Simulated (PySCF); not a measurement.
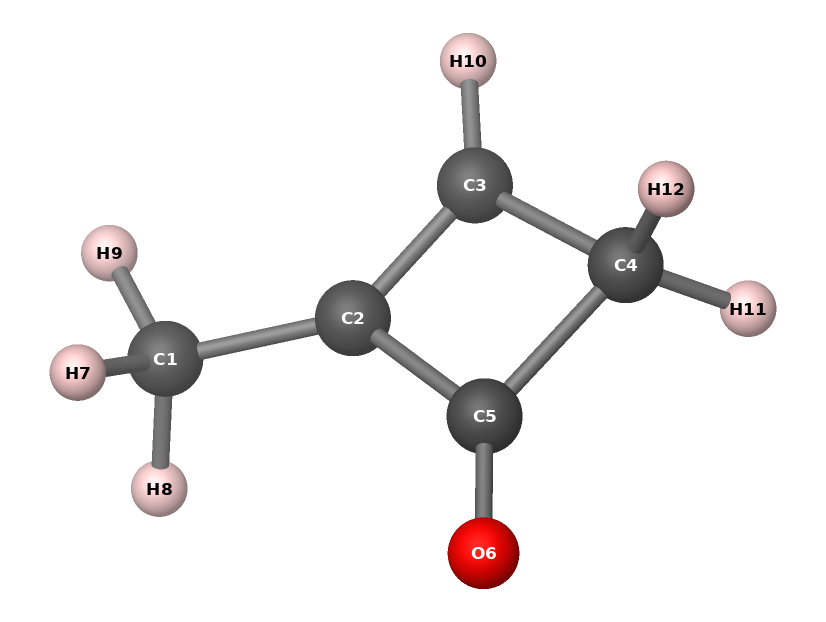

Computed geometry: PBE0-D3(BJ)/def2-SVP optimisation. No frequency run is at hand to confirm it as a minimum. Electric field gradients from the ground-state density, PBE0/aug-cc-pVDZ (PySCF 2.14.0), non-relativistic apart from any core potentials.

Give the largest field-gradient component, the quadrupole coupling constant and the asymmetry for 17O at O6 (Q = −25.6 mb), 2H at H7 (Q = 2.86 mb), 2H at H9 (Q = 2.86 mb), 2H at H10 (Q = 2.86 mb), 2H at H11 (Q = 2.86 mb).

| atom | V_zz (a.u.) | e²qQ/h (MHz) | η |
| --- | --- | --- | --- |
| O6 | −1.642 | 9.88 | 0.40 |
| H7 | 0.294 | 0.198 | 0.02 |
| H9 | 0.299 | 0.201 | 0.02 |
| H10 | 0.308 | 0.207 | 0.00 |
| H11 | 0.291 | 0.196 | 0.01 |

The PBE0/aug-cc-pVDZ NMR shielding run behind this (12 atoms in its input) took 19 s of wall time on one thread (processor not recorded).
